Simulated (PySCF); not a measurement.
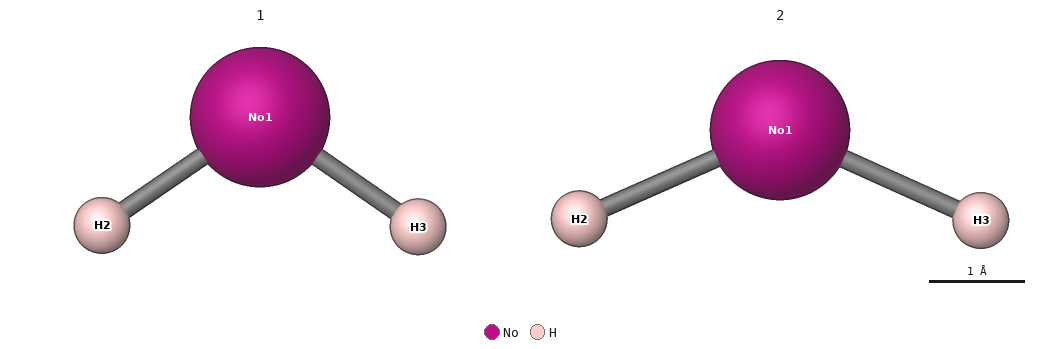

Two geometries of NoH2, drawn at one scale. One is the start of a relaxation, the other its converged end. The picture is a ball-and-stick view, seen face on.

These are results of RKS PBE0, No Stuttgart RSC 1997 with ECP60, H def2-SVP; non-relativistic Hamiltonian with scalar-relativistic core potentials; density fitting (PySCF), not measurements. (symmetry kept (C2v))

**Which of the two is the end point?**

Structure 1 is the relaxed one. The largest moves after the best rigid fit, 0.45 Å, are those of H2 and H3. Largest moves by element: H 0.45 Å, No 0.14 Å. Near-neighbour distances that change, for instance: No1–H2 2.318 → 2.025 Å. Among the angles between lasting bonds that change: H2–No1–H3 131.8° → 110.7°. The energy falls by 10.3 kcal/mol in 5 geometry steps. Largest force component: 1.1 eV/Å at the start, 0.0011 eV/Å at the end. The run took 20 s on 2 threads of Intel(R) Xeon(R) Platinum 8488C (Sapphire Rapids), with other jobs on the host, peak memory 0.65 GiB.
